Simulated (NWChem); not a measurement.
**A workflow on the pair SOF2···C2H6**

We compute the energy (singlet C2H6F2OS, wB97X-D3/def2-SVP), then the energy (singlet SOF2, wB97X-D3/def2-SVP), then a single-point energy (singlet C2H6, wB97X-D3/def2-SVP), then a single-point energy (singlet SOF2, wB97X-D3/def2-SVP), then a single-point energy (singlet C2H6, wB97X-D3/def2-SVP) of C2H6F2OS and its partners. 

Program for the calculation: NWChem 7.3.0.

### 1 The system as given

C2H6F2OS: 12 atoms, total charge 0, spin state singlet. The two molecules were placed rigidly side by side, at 0.9 times their contact distance; the pair isn't optimised.

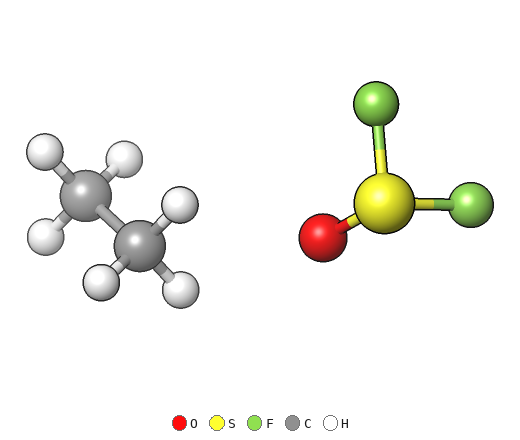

Viewed from a chosen angle; oxygen red, sulfur yellow, fluorine green, carbon grey, hydrogen white.

### 2 The energy at wB97X-D3/def2-SVP (run 1)

mol.nw

```
start mol
memory 2200 mb
charge 0

geometry units angstrom noautosym nocenter noautoz
  O      0.932400     0.066600    -1.017800
  S     -0.151300    -0.426200    -0.245700
  F     -1.124400     0.804200     0.000400
  F      0.343300    -0.444600     1.263100
  C      2.521420     3.338190    -3.698440
  C      2.286560     1.879210    -3.348680
  H      3.450360     3.469420    -4.258640
  H      1.709650     3.737160    -4.311410
  H      2.589480     3.957500    -2.800820
  H      1.357700     1.747940    -2.788430
  H      3.098420     1.480280    -2.735820
  H      2.218350     1.259920    -4.246240
end

basis "ao basis" spherical bse
  * library def2-SVP
end

dft
  xc wb97x-d3
  grid fine
  convergence energy 1e-08
  iterations 100
  mulliken
  print low
end

task dft
```

Launch:

```sh
nwchem mol.nw > mol.out
```

Standard output, shortened:

```text
[...]
 d= 0,ls=0.0,diis     1   -752.1884540035 -1.07D+03  1.35D-02  1.69D+00     4.0
[...]
 d= 0,ls=0.0,diis    10   -752.3744771578 -6.67D-09  6.67D-07  1.23D-08    43.3
         Total DFT energy =     -752.374477157755
      One electron energy =    -1666.289741482426
           Coulomb energy =      665.289654042101
    Exchange-Corr. energy =      -68.253076493192
 Nuclear repulsion energy =      316.880523930339
    Dispersion correction =       -0.001837154578
[...]
      Total Density - Mulliken Population Analysis
     ---------------------------------------------
    Atom       Charge   Shell Charges
 -----------   ------   -------------------------------------------------------
    1 O    8     8.40   1.99  1.11  0.74  2.83  1.71  0.02
    2 S   16    14.94   2.00  1.99  1.34  0.43  5.92  1.62  1.12  0.52
    3 F    9     9.32   1.99  1.14  0.81  3.33  2.04  0.01
    4 F    9     9.32   1.99  1.14  0.81  3.33  2.04  0.01
    5 C    6     6.10   1.99  0.88  0.17  2.12  0.91  0.03
    6 C    6     6.10   1.99  0.88  0.17  2.12  0.90  0.03
    7 H    1     0.97   0.75  0.20  0.02
    8 H    1     0.97   0.75  0.20  0.02
    9 H    1     0.97   0.75  0.20  0.02
   10 H    1     0.97   0.74  0.20  0.02
[...]
```

Wall time 44 s (1 thread of Intel Xeon 6975P-C (Granite Rapids), shared host); peak memory 0.12 GiB.

### 3 SOF2: a single-point energy at wB97X-D3/def2-SVP (run 2)

f2os.nw

```
start f2os
title "F2OS energy"
memory 2200 mb
charge 0

geometry noautosym nocenter noautoz
 O        0.932400       0.066600      -1.017800
 S       -0.151300      -0.426200      -0.245700
 F       -1.124400       0.804200       0.000400
 F        0.343300      -0.444600       1.263100
end

basis spherical bse
 * library def2-SVP
end

dft
 xc wb97x-d3
 grid fine
 convergence energy 1e-08
 iterations 100
 mulliken
 print low
end

task dft energy
```

Launch:

```sh
nwchem f2os.nw > f2os.out
```

Standard output, shortened:

```text
[...]
 d= 0,ls=0.0,diis     1   -672.4554393457 -8.66D+02  2.58D-02  1.58D+00     0.9
[...]
 d= 0,ls=0.0,diis    10   -672.6259175632 -6.69D-09  8.78D-07  8.69D-10     8.0
         Total DFT energy =     -672.625917563195
      One electron energy =    -1315.622882086330
           Coulomb energy =      504.266874673608
    Exchange-Corr. energy =      -55.199275687829
 Nuclear repulsion energy =      193.929531180000
    Dispersion correction =       -0.000165642644
[...]
      Total Density - Mulliken Population Analysis
     ---------------------------------------------
    Atom       Charge   Shell Charges
 -----------   ------   -------------------------------------------------------
    1 O    8     8.41   1.99  1.11  0.74  2.83  1.72  0.02
    2 S   16    14.95   2.00  1.99  1.34  0.43  5.92  1.62  1.12  0.52
    3 F    9     9.32   1.99  1.14  0.81  3.33  2.04  0.01
    4 F    9     9.32   1.99  1.14  0.81  3.33  2.04  0.01
[...]
```

It took 9 s on 1 thread of Intel Xeon 6975P-C (Granite Rapids), shared host; peak memory 0.11 GiB.

### 4 C2H6: the energy at wB97X-D3/def2-SVP (run 3)

mymol.nw

```
echo
start mymol
title "C2H6"
memory stack 880 mb heap 220 mb global 1100 mb

geometry units atomic noautosym nocenter noautoz
  C   4.76479325  6.30826485 -6.98903869
  C   4.32097217  3.55119223 -6.32808808
  H   6.52023543  6.55625361 -8.04766326
  H   3.23077027  7.06220888 -8.14738411
  H   4.89340801  7.47859114 -5.29278272
  H   2.56568116  3.30312788 -5.26936902
  H   5.85516522  2.79732379 -5.16995053
  H   4.19207395  2.38090374 -8.02423066
end

basis spherical bse
  * library def2-SVP
end

dft
  xc wb97x-d3
  mult 1
  grid fine
  convergence energy 1e-08
  maxiter 100
  mulliken
  print low
end

task dft energy
```

Launch:

```sh
nwchem mymol.nw > mymol.out
```

Standard output, shortened:

```text
[...]
 d= 0,ls=0.0,diis     1    -79.7319362505 -1.22D+02  4.80D-03  1.15D-01     1.2
[...]
 d= 0,ls=0.0,diis     7    -79.7475201725 -6.97D-10  2.87D-07  3.49D-11     8.0
         Total DFT energy =      -79.747520172457
      One electron energy =     -189.335245791990
           Coulomb energy =       80.314550132697
    Exchange-Corr. energy =      -13.054851409136
 Nuclear repulsion energy =       42.328594384935
    Dispersion correction =       -0.000567488964
[...]
      Total Density - Mulliken Population Analysis
     ---------------------------------------------
    Atom       Charge   Shell Charges
 -----------   ------   -------------------------------------------------------
    1 C    6     6.10   1.99  0.88  0.18  2.12  0.91  0.03
    2 C    6     6.10   1.99  0.88  0.18  2.12  0.91  0.03
    3 H    1     0.97   0.75  0.20  0.02
    4 H    1     0.97   0.75  0.20  0.02
    5 H    1     0.97   0.75  0.20  0.02
    6 H    1     0.97   0.75  0.20  0.02
    7 H    1     0.97   0.75  0.20  0.02
    8 H    1     0.97   0.75  0.20  0.02
[...]
```

Run time: 9 s. Hardware: 1 thread of Intel Xeon 6975P-C (Granite Rapids), shared host; peak memory 0.12 GiB.

### 5 SOF2 among ghost functions: the energy at wB97X-D3/def2-SVP (with ghost functions) (run 4)

job.nw

```
start job
memory stack 880 mb heap 220 mb global 1100 mb

geometry noautosym nocenter noautoz
  O      0.932400     0.066600    -1.017800
  S     -0.151300    -0.426200    -0.245700
  F     -1.124400     0.804200     0.000400
  F      0.343300    -0.444600     1.263100
  bqC      2.521420     3.338190    -3.698440
  bqC      2.286560     1.879210    -3.348680
  bqH      3.450360     3.469420    -4.258640
  bqH      1.709650     3.737160    -4.311410
  bqH      2.589480     3.957500    -2.800820
  bqH      1.357700     1.747940    -2.788430
  bqH      3.098420     1.480280    -2.735820
  bqH      2.218350     1.259920    -4.246240
end

basis spherical bse
  O library def2-SVP
  S library def2-SVP
  F library def2-SVP
  bqC library C def2-SVP
  bqH library H def2-SVP
end

dft
  xc wb97x-d3
  mult 1
  grid fine
  convergence energy 1e-08
  iterations 100
  mulliken
  noprint "final vectors analysis"
end

task dft
```

Launch:

```sh
nwchem job.nw > job.out
```

Standard output, shortened:

```text
[...]
          Wavefunction type:  closed shell.
          No. of atoms     :    12
          No. of electrons :    42
[...]
          Charge           :     0
          Spin multiplicity:     1
[...]
          AO basis - number of functions:   118
[...]
              XC Information
              --------------
                    wb97x-d3  Method XC Functional
                     Hartree-Fock (Exact) Exchange  1.000
                      wb97x-d3 Exchange Functional  1.000
                   wb97x-d3 Correlation Functional  1.000
[...]
 d= 0,ls=0.0,diis     1   -672.4566957584 -8.66D+02  1.32D-02  1.58D+00     3.2
[...]
 d= 0,ls=0.0,diis    10   -672.6271197313 -6.17D-09  4.55D-07  9.95D-10    39.4
         Total DFT energy =     -672.627119731308
      One electron energy =    -1315.566172299816
           Coulomb energy =      504.204436100450
    Exchange-Corr. energy =      -55.194749069298
 Nuclear repulsion energy =      193.929531180000
    Dispersion correction =       -0.000165642644
[...]
      Total Density - Mulliken Population Analysis
     ---------------------------------------------
    Atom       Charge   Shell Charges
 -----------   ------   -------------------------------------------------------
    1 O    8     8.40   1.99  1.11  0.75  2.83  1.71  0.02
    2 S   16    14.94   2.00  1.99  1.34  0.43  5.92  1.62  1.12  0.52
    3 F    9     9.32   1.99  1.14  0.81  3.33  2.04  0.01
    4 F    9     9.32   1.99  1.14  0.81  3.33  2.04  0.01
    5 X    0     0.00  -0.00  0.00  0.00  0.00  0.00 -0.00
    6 X    0    -0.01  -0.00  0.00 -0.01 -0.00  0.00 -0.00
    7 X    0    -0.00  -0.00 -0.00 -0.00
    8 X    0    -0.00  -0.00 -0.00 -0.00
    9 X    0     0.00   0.00  0.00 -0.00
   10 X    0     0.02  -0.00  0.02  0.00
[...]
```

It took 40 s on 1 thread of Intel Xeon 6975P-C (Granite Rapids), shared host; peak memory 0.12 GiB.

### 6 C2H6 among ghost functions: a single-point energy at wB97X-D3/def2-SVP (with ghost functions) (run 5)

struct.nw

```
START struct
TITLE "C2H6"
memory stack 880 mb heap 220 mb global 1100 mb
GEOMETRY units angstrom noautosym nocenter noautoz
C      2.521420     3.338190    -3.698440
C      2.286560     1.879210    -3.348680
H      3.450360     3.469420    -4.258640
H      1.709650     3.737160    -4.311410
H      2.589480     3.957500    -2.800820
H      1.357700     1.747940    -2.788430
H      3.098420     1.480280    -2.735820
H      2.218350     1.259920    -4.246240
bqO      0.932400     0.066600    -1.017800
bqS     -0.151300    -0.426200    -0.245700
bqF     -1.124400     0.804200     0.000400
bqF      0.343300    -0.444600     1.263100
END
BASIS spherical bse
C library def2-SVP
H library def2-SVP
bqO library O def2-SVP
bqS library S def2-SVP
bqF library F def2-SVP
END
DFT
xc wb97x-d3
mult 1
grid fine
convergence energy 1e-08
maxiter 100
mulliken
print low
END
TASK dft energy
```

Launch:

```sh
nwchem struct.nw > struct.out
```

Standard output, shortened:

```text
[...]
 d= 0,ls=0.0,diis     1    -79.7319894269 -1.22D+02  2.36D-03  1.15D-01     2.9
[...]
 d= 0,ls=0.0,diis     7    -79.7475671762 -7.29D-10  1.44D-07  3.69D-11    23.8
         Total DFT energy =      -79.747567176178
      One electron energy =     -189.334359120995
           Coulomb energy =       80.313448695698
    Exchange-Corr. energy =      -13.054686680949
 Nuclear repulsion energy =       42.328597418908
    Dispersion correction =       -0.000567488841
[...]
      Total Density - Mulliken Population Analysis
     ---------------------------------------------
    Atom       Charge   Shell Charges
 -----------   ------   -------------------------------------------------------
    1 C    6     6.10   1.99  0.88  0.17  2.12  0.91  0.03
    2 C    6     6.11   1.99  0.88  0.18  2.12  0.91  0.03
    3 H    1     0.97   0.75  0.20  0.02
    4 H    1     0.97   0.75  0.20  0.02
    5 H    1     0.97   0.75  0.20  0.02
    6 H    1     0.96   0.75  0.19  0.02
    7 H    1     0.97   0.75  0.20  0.02
    8 H    1     0.97   0.75  0.20  0.02
    9 X    0     0.00   0.00 -0.00 -0.00 -0.00  0.00 -0.00
   10 X    0     0.00   0.00  0.00 -0.00  0.00  0.00 -0.00  0.00  0.00
[...]
```

It took 25 s on 1 thread of Intel Xeon 6975P-C (Granite Rapids), shared host; peak memory 0.12 GiB.

### 7 Summary of results

| quantity | value |
| --- | --- |
| run 1, wB97X-D3/def2-SVP: total energy | -752.37448 Eh |
| run 1, wB97X-D3/def2-SVP: dispersion energy | -4.82 kJ/mol |
| SOF2: total energy | -672.62592 Eh |
| SOF2: dispersion energy | -0.43 kJ/mol |
| C2H6: total energy | -79.74752 Eh |
| C2H6: dispersion energy | -1.49 kJ/mol |
| SOF2 among ghost functions: total energy | -672.62712 Eh |
| SOF2 among ghost functions: dipole moment | 1.89 D |
| SOF2 among ghost functions: dispersion energy | -0.43 kJ/mol |
| C2H6 among ghost functions: total energy | -79.74757 Eh |
| C2H6 among ghost functions: dispersion energy | -1.49 kJ/mol |
| interaction energy of the rigid parts SOF2 and C2H6 (parts in their own basis; closest atoms 2.48 Å apart) | -0.028 eV |
| interaction energy of the rigid parts SOF2 and C2H6 (parts in the whole basis, counterpoise; closest atoms 2.48 Å apart) | 0.006 eV |

What this shows: The interaction energy of the rigid parts SOF2 and C2H6 (parts in their own basis; closest atoms 2.48 Å apart) is −0.03 eV (−0.7 kcal/mol). Without counterpoise this holds the superposition error of the basis. The interaction energy of the rigid parts SOF2 and C2H6 (parts in the whole basis, counterpoise; closest atoms 2.48 Å apart) is 0.01 eV (0.6 kJ/mol). The basis-set superposition error is 3.3 kJ/mol. It is larger than the uncorrected attraction, which is thus an artefact of the basis. Mulliken charges (run 1, wB97X-D3/def2-SVP) run from -0.40 on O1 to +1.06 on S2; they depend strongly on the basis. Mulliken charges (C2H6) run from -0.10 on C1 to +0.03 on H3.
